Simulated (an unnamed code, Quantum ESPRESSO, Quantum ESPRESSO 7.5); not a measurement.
# F-AlN-H chair, 1 layer: response to a perpendicular field

Wanted: polarisability and gap of F-AlN-H chair, 1 layer against a perpendicular field.

Method: plane-wave DFT, PBEsol, GBRV ultrasoft pseudopotentials (geometry and cross-check by the unnamed code with PAW datasets; geometry under PBE), in Quantum ESPRESSO 7.5.

**1. Set-up**

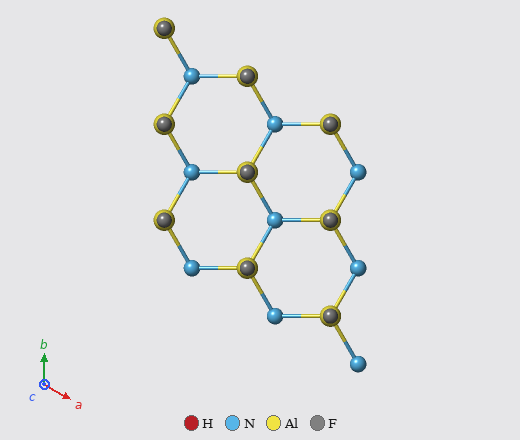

The starting structure, seen from above (hydrogen red, nitrogen blue, aluminium yellow, fluorine grey). 3×3×1 cells are drawn. H lies hidden behind other atoms in this view.

The cell holds 4 atoms: 1 H, 1 N, 1 Al and 1 F. Its edges and angles: a = 3.168 Å, b = 3.168 Å, c = 20.440 Å, α = 90.0°, β = 90.0°, γ = 120.0°. Vacuum lies along c.

This sheet is a model structure: its symmetry is held, and its stability is not tested here.

**2. Relaxation with the unnamed code**

The geometry comes first, from a plane-wave PAW code, so that the later runs on this slab share one structure.

input.yaml

```yaml
crystal:
  lattice:
    - [3.168, 0.0, 0.0]
    - [-1.584, 2.7435684792, 0.0]
    - [0.0, 0.0, 20.44]
  atoms:
    - { symbol: H, position: [0.6666666667, 0.3333333333, 0.415851272] }
    - { symbol: "N", position: [0.6666666667, 0.3333333333, 0.4657534247] }
    - { symbol: Al, position: [0.3333333333, 0.6666666667, 0.4970645793] }
    - { symbol: F, position: [0.3333333333, 0.6666666667, 0.584148728] }
kpoints:
  mp_grid: { grid: [12, 12, 1] }
hamiltonian:
  xc: pbe
scf:
  occupations: { method: fermi_dirac, width: 0.05 }
  convergence: { dr2_threshold: 1.0e-08 }
efield:
  axis: 3
  dipole_correction: true
  ramp_position: 0.97
  ramp_width: 0.04
relax:
  f_tol: 0.01
  cell: { fix: [c, alpha, beta] }
output:
  write_potential: true
  write_density: true
  volumetric_format: npy
```

Launch:

```sh
$ dft run input.yaml --threads 2 --pin off --max-ram 4096MiB --backend cpu --events-out ev --progress --plain --runs-dir out
```

Numbers of over 12 decimals in the logs are rounded to 6 here.

The program printed:

```text
Warning: relax.cell: scf.convergence.dr2_threshold = 1e-8 eV is looser than the 4e-10 eV advised for a relaxation that steers and ends on the stress (1e-10 eV for each atom of the cell: 4). What an SCF threshold leaves in a stress goes as its square root, and in the free energy as the threshold itself, and one threshold admits the most on a small cell: [figures from the program's tests cut] Set scf.convergence.dr2_threshold to 4e-10 eV or tighter. The threshold is an SCF's pass mark: one that does not reach it within its budget of iterations ends unconverged, or closes short of it on a stop that the run arms, and scf.convergence.dr2_threshold's page says what that costs each kind of run
Engine: dft, aarch64-unknown-linux-gnu
Pseudopotentials: kind: paw
Pseudopotential: H, paw, valence charge 1, recommended cutoff 420 eV (normal), H.paw
Pseudopotential: N, paw, valence charge 5, recommended cutoff 420 eV (normal), N.paw
Pseudopotential: Al, paw, valence charge 3, recommended cutoff 420 eV (normal), Al.paw
Pseudopotential: F, paw, valence charge 7, recommended cutoff 420 eV (normal), F.paw
Functional definition: PBE
  parameter kappa = 0.804
  parameter beta = 0.066725
  exchange = pbe_x(kappa = kappa, mu = beta*pi^2/3)
  correlation = pbe_c(beta = beta)
Crystal: 4 atoms, lattice volume = 177.657 Å³
Basis set: ecut = 420 eV, 3453 PW (Γ), exchange–correlation on 48×48×288 points (8 copies of the dense FFT grid, shifted against one another)
Bands: 12, of which v1, the nominal top of the filled ones, is band 8 counted from 1 (7 counted from 0)
Symmetry: 6 space group operations
Space group: P3m1 (ITA 156), of the structure as read, at distance tolerance 5.6e-5 Å
k-points: 19 of 144 (time reversal used)
Non-local potential: H, projectors of the file, l = 0: 2, l = 1: 1
Non-local potential: N, projectors of the file, l = 0: 2, l = 1: 2, l = 2: 1
Non-local potential: Al, projectors of the file, l = 0: 2, l = 1: 2, l = 2: 1
Non-local potential: F, projectors of the file, l = 0: 2, l = 1: 2, l = 2: 1
PAW form: soft (Blöchl's): semilocal exchange-correlation on the pseudo side does not see the compensation charge
PAW one-centre angular grid: H, 110 points (default); XC on 64 Gauss nodes
PAW one-centre angular grid: N, 110 points (default); XC on 64 Gauss nodes
PAW one-centre angular grid: Al, 110 points (default); XC on 64 Gauss nodes
PAW one-centre angular grid: F, 110 points (default); XC on 64 Gauss nodes
Initial density: superposition of atomic densities (neutral atoms: chi_scale 0, normalization atom), corrected by the library's trained network
Initial wavefunctions: pseudopotential atomic-orbital guess
Functional: x = pbe(κ = 0.804, μ = 0.219515), c = pbe(β = 0.066725)
SCF iter   1: F=—  HF=-1748.918076 eV  |F-HF|=—  |Δ(HF+E_count)|=         —  Δρ=1.91e-3  dr2=1.48e-2  ethr=1.77e-3  p=-0.368 e·Å  D=-3.75e-1 V/Å  ΔV_dip=7.65 eV  dr2_dipole=3.97e-3  V_vac-E_F(+/−)=10.02/2.37 eV  ⟨swp⟩=9.0  Hψ=1918  notcnv=0
efield: sawtooth ramp at fractional position 0.9700 (set: `efield.ramp_position`, or a place that a band, a saddle search or an elastic batch's reference lends), width 0.0400; the density the first Hamiltonian is built on has a dipole p = -0.368 e·Å; the dipole correction subtracts the counter field D = -3.75e-1 V/Å, which shifts the + side's vacuum level by +7.65 eV against the − side's; the planar-averaged density in the ramp window peaks in size at 1.0e-5 e/Å³
preconditioner: auto → none  [insulator: Δε(μ)=2.082 eV  Ē_g=12.520 eV  σ=0.050 eV  W_gap=1.00  n_scr=10 (ndim 8)  ℏωp=11.1 eV  f_vac=0.710  D(μ)=0.00/eV (n_scr^D=0)  ε∞_Penn≈1.8]
SCF iter   2: F=—  HF=-1748.920710 eV  |F-HF|=—  |Δ(HF+E_count)|=   2.63e-3  Δρ=2.71e-3  dr2=1.52e-2  ethr=9.26e-5  p=-0.412 e·Å  D=-4.19e-1 V/Å  ΔV_dip=8.57 eV  dr2_dipole=1.04e-3  V_vac-E_F(+/−)=10.37/1.80 eV  ⟨swp⟩=3.2  Hψ=605  notcnv=0
SCF iter   3: F=—  HF=-1748.918110 eV  |F-HF|=—  |Δ(HF+E_count)|=   2.60e-3  Δρ=7.67e-4  dr2=1.22e-3  ethr=9.26e-5  p=-0.398 e·Å  D=-4.05e-1 V/Å  ΔV_dip=8.28 eV  dr2_dipole=1.65e-4  V_vac-E_F(+/−)=10.25/1.97 eV  ⟨swp⟩=2.6  Hψ=417  notcnv=0
SCF iter   4: F=—  HF=-1748.918707 eV  |F-HF|=—  |Δ(HF+E_count)|=   5.97e-4  Δρ=2.71e-4  dr2=1.42e-4  ethr=7.62e-6  p=-0.405 e·Å  D=-4.13e-1 V/Å  ΔV_dip=8.43 eV  dr2_dipole=9.86e-6  V_vac-E_F(+/−)=10.29/1.86 eV  ⟨swp⟩=2.5  Hψ=537  notcnv=0
SCF iter   5: F=—  HF=-1748.918832 eV  |F-HF|=—  |Δ(HF+E_count)|=   1.25e-4  Δρ=7.14e-5  dr2=7.03e-6  ethr=8.89e-7  p=-0.408 e·Å  D=-4.15e-1 V/Å  ΔV_dip=8.49 eV  dr2_dipole=4.55e-8  V_vac-E_F(+/−)=10.32/1.83 eV  ⟨swp⟩=2.4  Hψ=446  notcnv=0
SCF iter   6: F=—  HF=-1748.919083 eV  |F-HF|=—  |Δ(HF+E_count)|=   2.51e-4  Δρ=3.01e-5  dr2=1.34e-6  ethr=4.39e-8  p=-0.408 e·Å  D=-4.15e-1 V/Å  ΔV_dip=8.49 eV  dr2_dipole=2.07e-8  V_vac-E_F(+/−)=10.32/1.83 eV  ⟨swp⟩=2.3  Hψ=458  notcnv=0
SCF iter   7: F=—  HF=-1748.919085 eV  |F-HF|=—  |Δ(HF+E_count)|=   1.33e-6  Δρ=8.35e-6  dr2=6.47e-8  ethr=8.39e-9  p=-0.408 e·Å  D=-4.15e-1 V/Å  ΔV_dip=8.49 eV  dr2_dipole=1.26e-11  V_vac-E_F(+/−)=10.32/1.83 eV  ⟨swp⟩=2.4  Hψ=351  notcnv=0
SCF iter   8: F=-1748.919085 eV  HF=-1748.919085 eV  |F-HF|=9.70e-9  |Δ(HF+E_count)|=   2.54e-7  Δρ=2.50e-6  dr2=4.36e-9  ethr=6.25e-11  p=-0.408 e·Å  D=-4.15e-1 V/Å  ΔV_dip=8.49 eV  dr2_dipole=1.36e-11  V_vac-E_F(+/−)=10.33/1.83 eV  ⟨swp⟩=10.2  Hψ=1566  notcnv=0
SCF 1 converged in 8 iterations: F = -1748.919085 eV  dr2 = 4.36e-9
  greatest PAW one-centre occupation: 0.932 electrons in one spin orbital (limit 2), on the F atom at site 3 (counted from 0), in its partial waves of l = 0
relax step   1: F+E_penalty+E_count = -1748.91908487 eV  Δ(F+E_penalty+E_count) = +0.000e0 eV  max|allowed force component| = 3.590e0 eV/Å  Δτ_max = 0.0000 Å  P = -1.508 GPa  Ω = 177.657 Å³  fix = [c, alpha, beta]  reactions: c -4.798 GPa  (8 SCF iters, accepted)
Crystal: 4 atoms, lattice volume = 177.213 Å³
Basis set: ecut = 420 eV, 3417 PW (Γ), exchange–correlation on 48×48×288 points (8 copies of the dense FFT grid, shifted against one another)
Initial density: handed on by an earlier stage of this run
Initial wavefunctions: those handed on with the density
iter 1 solved again at ethr=1.43e-4 eV; its pass at ethr=3.10e-3 eV (dr2=2.29e-2 eV) is discarded
SCF iter   1: F=—  HF=-1749.125392 eV  |F-HF|=—  |Δ(HF+E_count)|=         —  Δρ=3.97e-3  dr2=2.35e-2  ethr=1.43e-4  p=-0.407 e·Å  D=-4.15e-1 V/Å  ΔV_dip=8.49 eV  dr2_dipole=2.29e-3  V_vac-E_F(+/−)=10.51/2.02 eV  ⟨swp⟩=1.4  Hψ=1876  notcnv=0
[...]
SCF iter   7: F=—  HF=-1749.172652 eV  |F-HF|=—  |Δ(HF+E_count)|=   4.94e-6  Δρ=1.02e-5  dr2=1.54e-7  ethr=7.59e-9  p=-0.338 e·Å  D=-3.44e-1 V/Å  ΔV_dip=7.02 eV  dr2_dipole=1.11e-8  V_vac-E_F(+/−)=9.64/2.62 eV  ⟨swp⟩=2.1  Hψ=362  notcnv=0
SCF iter   8: F=-1749.172652 eV  HF=-1749.172652 eV  |F-HF|=2.59e-9  |Δ(HF+E_count)|=   9.08e-9  Δρ=2.84e-6  dr2=6.96e-9  ethr=6.25e-11  p=-0.338 e·Å  D=-3.43e-1 V/Å  ΔV_dip=7.02 eV  dr2_dipole=3.52e-10  V_vac-E_F(+/−)=9.64/2.62 eV  ⟨swp⟩=8.1  Hψ=1659  notcnv=0
SCF 3 converged in 8 iterations: F = -1749.172652 eV  dr2 = 6.96e-9
  greatest PAW one-centre occupation: 0.933 electrons in one spin orbital (limit 2), on the F atom at site 3 (counted from 0), in its partial waves of l = 0
relax step   3: F+E_penalty+E_count = -1749.17265246 eV  Δ(F+E_penalty+E_count) = -5.707e-2 eV  max|allowed force component| = 1.330e0 eV/Å  Δτ_max = 0.0853 Å  P = +0.607 GPa  Ω = 177.826 Å³  energy of the carried Pulay correction = -1.534e-4 eV  fix = [c, alpha, beta]  reactions: c +1.954 GPa  (8 SCF iters, accepted)
[...]
relax step   4: F+E_penalty+E_count = -1749.19680709 eV  Δ(F+E_penalty+E_count) = -2.415e-2 eV  max|allowed force component| = 4.671e-2 eV/Å  Δτ_max = 0.0292 Å  P = -0.008 GPa  Ω = 177.536 Å³  energy of the carried Pulay correction = +1.098e-4 eV  fix = [c, alpha, beta]  reactions: c +0.004 GPa  (8 SCF iters, accepted)
[...]
relax step   5: F+E_penalty+E_count = -1749.19687091 eV  Δ(F+E_penalty+E_count) = -6.382e-5 eV  max|allowed force component| = 5.939e-3 eV/Å  Δτ_max = 0.0011 Å  P = -0.004 GPa  Ω = 177.496 Å³  energy of the carried Pulay correction = +1.459e-4 eV  fix = [c, alpha, beta]  reactions: c +0.020 GPa  (5 SCF iters, accepted)
Initial wavefunctions: pseudopotential atomic-orbital guess (no wavefunctions were taken with the density)
iter 1 solved again at ethr=3.79e-7 eV; its pass at ethr=3.10e-3 eV (dr2=6.07e-5 eV) is discarded
SCF iter   1: F=—  HF=-1749.196329 eV  |F-HF|=—  |Δ(HF+E_count)|=         —  Δρ=8.05e-6  dr2=4.01e-8  ethr=3.79e-7  p=-0.350 e·Å  D=-3.57e-1 V/Å  ΔV_dip=7.30 eV  dr2_dipole=2.32e-10  V_vac-E_F(+/−)=9.80/2.50 eV  ⟨swp⟩=4.2  Hψ=2598  notcnv=0
efield: sawtooth ramp at fractional position 0.9700 (set: `efield.ramp_position`, or a place that a band, a saddle search or an elastic batch's reference lends), width 0.0400; the density the first Hamiltonian is built on has a dipole p = -0.350 e·Å; the dipole correction subtracts the counter field D = -3.57e-1 V/Å, which shifts the + side's vacuum level by +7.30 eV against the − side's; the planar-averaged density in the ramp window peaks in size at 2.1e-6 e/Å³
eigensolver tolerance schedule: the retry pair's looser diagonalisation over-reported the residual by 1512.33 of it (diagonalisation noise at 0.23 of the residual, at the tolerance the schedule requests for it); recorded, not acted on — ethr = c·dr2/N_el stays at c = 1.0e-1
preconditioner: auto → none  [insulator: Δε(μ)=3.074 eV  Ē_g=12.901 eV  σ=0.050 eV  W_gap=1.00  n_scr=10 (ndim 8)  ℏωp=11.1 eV  f_vac=0.722  D(μ)=0.00/eV (n_scr^D=0)  ε∞_Penn≈1.7]
SCF iter   2: F=—  HF=-1749.196717 eV  |F-HF|=—  |Δ(HF+E_count)|=   3.88e-4  Δρ=6.69e-6  dr2=6.70e-8  ethr=2.51e-10  p=-0.350 e·Å  D=-3.57e-1 V/Å  ΔV_dip=7.30 eV  dr2_dipole=3.00e-9  V_vac-E_F(+/−)=9.80/2.50 eV  ⟨swp⟩=3.3  Hψ=545  notcnv=0
SCF iter   3: F=-1749.196717 eV  HF=-1749.196717 eV  |F-HF|=6.36e-10  |Δ(HF+E_count)|=   1.40e-8  Δρ=2.86e-6  dr2=5.17e-9  ethr=6.25e-11  p=-0.350 e·Å  D=-3.57e-1 V/Å  ΔV_dip=7.30 eV  dr2_dipole=2.81e-11  V_vac-E_F(+/−)=9.80/2.50 eV  ⟨swp⟩=10.5  Hψ=1913  notcnv=0
SCF 6 converged in 3 iterations: F = -1749.196717 eV  dr2 = 5.17e-9
relax step   6: F+E_penalty+E_count = -1749.19671693 eV  Δ(F+E_penalty+E_count) = +1.540e-4 eV  max|allowed force component| = 5.824e-3 eV/Å  Δτ_max = 0.0000 Å  P = -0.011 GPa  Ω = 177.496 Å³  fix = [c, alpha, beta]  reactions: c -0.004 GPa  stress off target by 1.51e-2 GPa on what of the cell is left free  SCF on the basis re-selected at this cell (its energy is not comparable with the rows above)  (3 SCF iters)
basis re-selected at this cell: Δ(F+E_penalty+E_count) = +1.540e-4 eV, ΔP = -0.007 GPa vs the last step (what re-selecting the basis moved, of the pressure what is left beyond the Pulay correction that the steps carried, after the strain that the cell walked since its last selection, with what the two solves' SCF thresholds leave and, on support functions, any second-order correction that the steps lacked; it is no m [...]
WARN: The output density's exchange-correlation potential varies sharply where the density is thin. Do not read a vacuum level from v_tot or v_xc, or from such a field of the output density. On a cell that repeats whose density bears no net charge and no dipole along the vacuum's axis use v_es (v_loc + v_h of the components); under efield.dipole_correction with no amplitude use v_es + v_field, which holds any externa [...]
SCF converged after 3 iterations
Free energy (F): -1749.196717 eV
Harris-Foulkes:  -1749.196717 eV  (|F-HF|=6.36e-10)
Internal energy: -1749.196717 eV  (E = F + TS)
E sigma→0 (E₀):  -1749.196717 eV
Fermi energy:    -3.798322 eV
Dipole field:    D = -0.356942 V/Å  (p = -0.350127 e·Å, saw-weighted, corrected)
Work function:   Φ+ = 9.7985 eV   Φ− = 2.5026 eV
Levels:          The Fermi level and band energies are counted from a zero that moves with the ramp; work functions are not
--- Per-component energies (eV) ---
  E_band       = -178.613505
  E_kinetic    = 377.948208
  E_local      = -6678.633193  (includes V_loc(G=0)·N_el)
  E_nonlocal   = 130.250682
  E_hartree    = 3149.139852
  E_xc         = -189.295702
  E_vxc        = -219.957693  (∫ρ·V_xc dr)
  E_paw        = -796.224651  (= ΣΔE_a)
  E_vpaw       = -90.029517  (= ΣTr[D̂ρ^β])
  E_aug_tail   = 0.000865  (compensation charges beyond the density's cutoff)
  E_efield     = 0.062488  (sawtooth field / dipole correction)
  E_vefield    = 3.527420  (∫n·V_field dr)
  E_ewald      = 2257.554735
  E_smearing   = -0.000000  (= −TS)
  E_closure    = 0.000000  (closes the sum)
  Σ components = -1749.196717   (vs F -1749.196717, Δ=0.00e0)
--- Forces (eV/Å), atoms counted from 1 ---
  atom   1  H     -0.00000000    -0.00000000     0.00023452
  atom   2  N      0.00000000     0.00000000     0.00523839
  atom   3  Al     0.00000000    -0.00000000    -0.00583400
  atom   4  F      0.00000000     0.00000000     0.00032100
  max |Σ_I F_I| component: 4.01e-5 eV/Å
--- Stress (GPa, compression-positive) ---
       -0.015091       0.000000       0.000000
        0.000000      -0.015091       0.000000
       -0.000000       0.000000      -0.003681
  P = ⅓ Tr σ = -0.0113 GPa (-0.113 kbar)
--- Band table (eV; the first three rows and the last of 19) ---
  k-point 0: bands = [... 4 lower, -5.8659, -5.8659, -5.4039, -5.4039, -2.3301, -0.7881, 0.3342, 1.6050]
  k-point 1: bands = [... 4 lower, -6.1681, -5.9368, -5.5208, -5.4100, -2.1522, -0.6225, 0.5631, 1.7924]
  k-point 2: bands = [... 4 lower, -6.7301, -6.1139, -5.7577, -5.4349, -1.7086, -0.1743, 1.1228, 2.2364]
  k-point 18: bands = [... 4 lower, -8.6994, -6.8275, -6.1926, -6.1208, 2.8858, 2.9338, 2.9341, 3.9588]
--- Relaxed structure (5 steps of the walk, 5 accepted, 1 SCFs on fresh bases) ---
  F+E_penalty+E_count = -1749.19671693 eV   max|allowed force component| = 5.824e-3 eV/Å   (the final SCF, on the basis selected at the relaxed cell)
  cell:  # Å, volume = 177.4965 Å³
    - [3.166570, 0, 0]
    - [-1.583285, 2.742330, 0]
    - [0, 0, 20.44]
  atoms:
    - { symbol: H, position: [0.666667, 0.333333, 0.416907] }
    - { symbol: N, position: [0.666667, 0.333333, 0.467180] }
    - { symbol: Al, position: [0.333333, 0.666667, 0.499393] }
    - { symbol: F, position: [0.333333, 0.666667, 0.579337] }
```

It took 13 s on 2 threads of Arm Neoverse V1, shared host; peak memory 0.39 GiB.

Relaxation path:

| step | energy less that of the first step (eV) | largest force component (eV/Å) | pressure (GPa) | volume (Å³) |
| --- | --- | --- | --- | --- |
| 1 | 0.0000 | 3.5904 | -1.51 | 177.66 |
| 2 | -0.1965 | 2.0416 | -0.97 | 177.21 |
| 3 | -0.2536 | 1.3298 | 0.61 | 177.83 |
| 4 | -0.2777 | 0.0467 | -0.01 | 177.54 |
| 5 | -0.2778 | 0.0059 | 0.00 | 177.50 |
| 6* | -0.2776 | 0.0058 | -0.01 | 177.50 |

Relaxation steps marked * repeat the geometry before them on a plane-wave basis chosen anew for their cell, so energy and pressure can jump there.

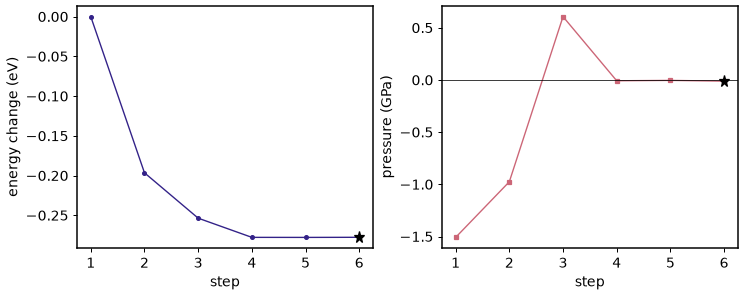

Energy and pressure along the relaxation. Stars mark steps on a basis chosen anew.

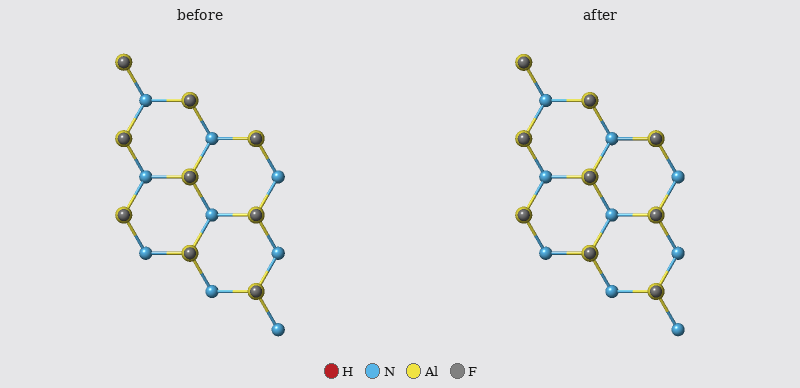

The structure before and after the relaxation, drawn at the same scale.

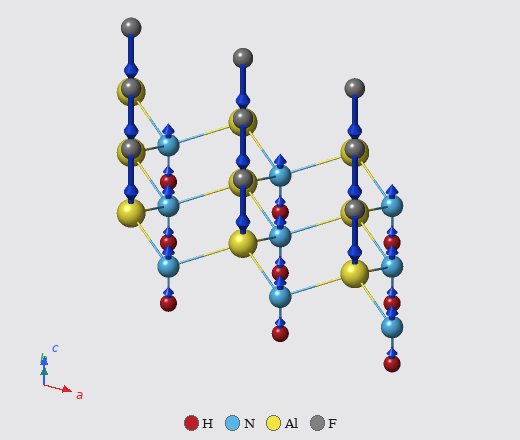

Displacements in the relaxation, exaggerated, measured against the changing cell; the longest in the cell stands for 0.10 Å. 3×3×1 cells are drawn.

| cell as run | before | after | change |
| --- | --- | --- | --- |
| a (Å) | 3.168 | 3.167 | -0.0 % |
| b (Å) | 3.168 | 3.167 | -0.0 % |

The atoms that moved most (Å, along periodic axes as changes of fractional coordinates times the final cell, across vacuum about the mean position):

| atom | dx | dy | dz | length |
| --- | --- | --- | --- | --- |
| F4 | 0.000 | 0.000 | -0.098 | 0.098 |
| Al3 | 0.000 | 0.000 | 0.048 | 0.048 |
| N2 | 0.000 | 0.000 | 0.029 | 0.029 |
| H1 | 0.000 | 0.000 | 0.022 | 0.022 |

Numbers from this step:

* free energy: -1749.1967 eV
* Fermi energy: -3.798 eV
* gap by band count: 3.074 eV
* symmetry operations: 6
* dipole along the normal: -0.3501 e·Å
* vacuum level at the upper face over a Fermi level inside the gap: 9.798 eV
* vacuum level at the lower face over a Fermi level inside the gap: 2.503 eV

(Part 1 of 6 ends here.)

[Logs are printed without paths, hosts, clocks, repeated set-up lines and the standing remarks that a program may print on its own settings, such as how far it seeks lower states.]

[Hosts, paths, dates, database ids (printed as entryN), source tags and the programs' standing remarks are cut or masked in the printed files.]

[Maps of the electrostatic potential energy from the unnamed code leave out the sawtooth potential of an applied field or a dipole correction, so their vacuum need not be flat; planar profiles and work functions include it.]
